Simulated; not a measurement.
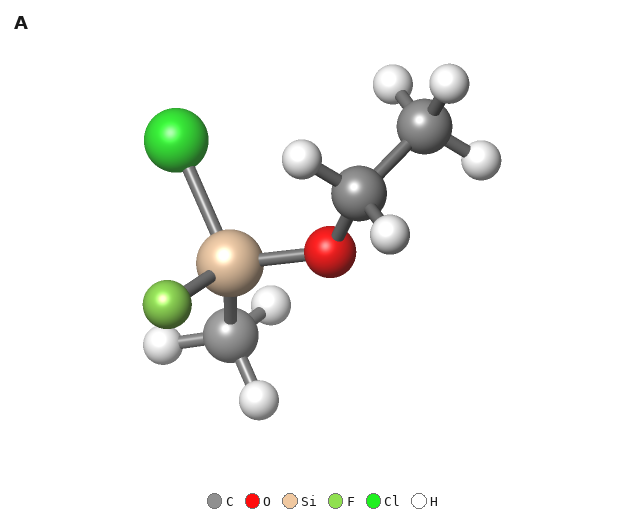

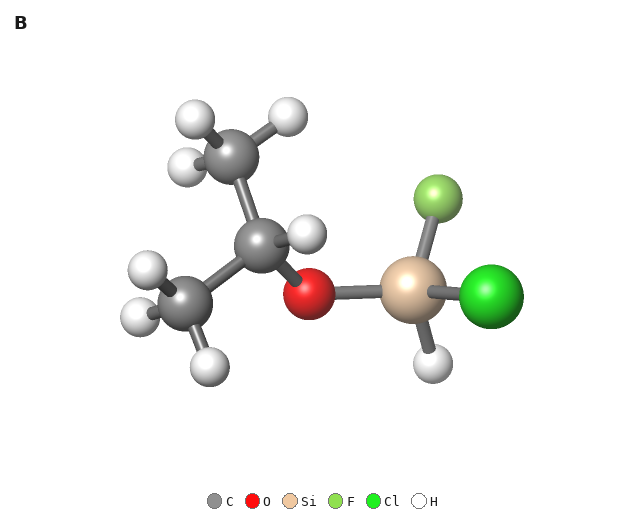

2 stationary structures of one formula. Geometries: PBE0-D4/def2-TZVP. Electronic energies: CCSD(T)/CBS (MP2 limit from def2-TZVPP and def2-QZVPP plus CCSD(T) − MP2), without zero-point energy. No frequency run is at hand to confirm each as a minimum. Each is one conformer, not always the lowest.

### How are they related?

They are constitutional isomers of C3H8ClFOSi: A `CCO[Si@@](C)(F)Cl`, B `CC(C)O[Si@@H](F)Cl`.

### Which structure is the most stable?

A is lowest; B lies 0.412 eV above it.
